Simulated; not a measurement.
BAuF$_{4}$

```
CELL_PARAMETERS angstrom
3.11440 0.00000 0.00000
0.00000 3.11440 0.00000
0.00000 0.00000 6.12994
ATOMIC_POSITIONS crystal
B 0.00000 0.00000 0.00000
Au 0.50000 0.50000 0.50000
F 0.50000 0.00000 0.82970
F 0.00000 0.50000 0.17030
F 0.50000 0.00000 0.17030
F 0.00000 0.50000 0.82970
```

Space group P4/mmm; a cell that goes back to a database of computed crystals (as listed there, or changed since), not necessarily the ambient phase; started from the NaHoF4-123 prototype, which need not be the ambient phase.

Theory: DFT, r2SCAN+rVV10, plane waves, PAW.

Question: What will maps of the valence pseudo-density and electron localisation function show?

Answer: Au–F (2.55 Å): ρ at the midpoint is about 0.24 e/Å³; the ELF is about 0.10 at the midpoint; no shared electron pair shows on this line.

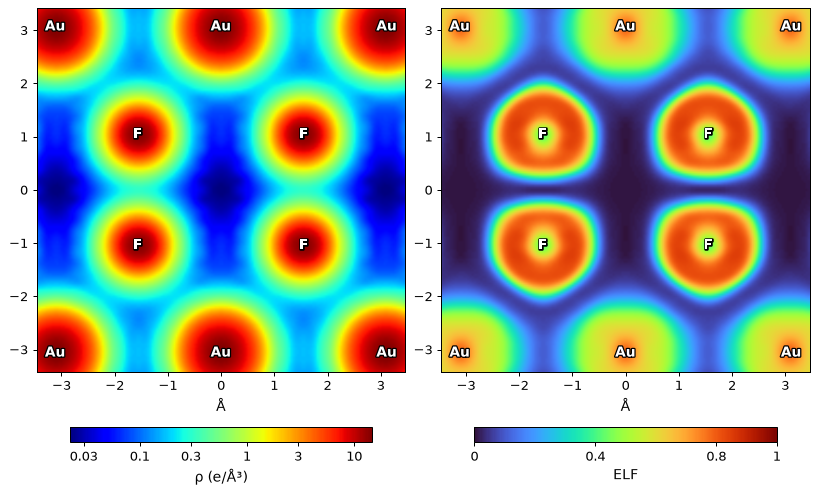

Computed valence pseudo-density and electron localisation function on the (010) plane of the conventional cell, in this order. 

Timing: the r2SCAN+rVV10 single point behind this (6 atoms in its input) needed 6.5 s of wall time on 2 threads of AMD EPYC 9R45 (Zen 5), with a peak memory of 0.65 GiB. The host was shared with other jobs. The program was a development build.
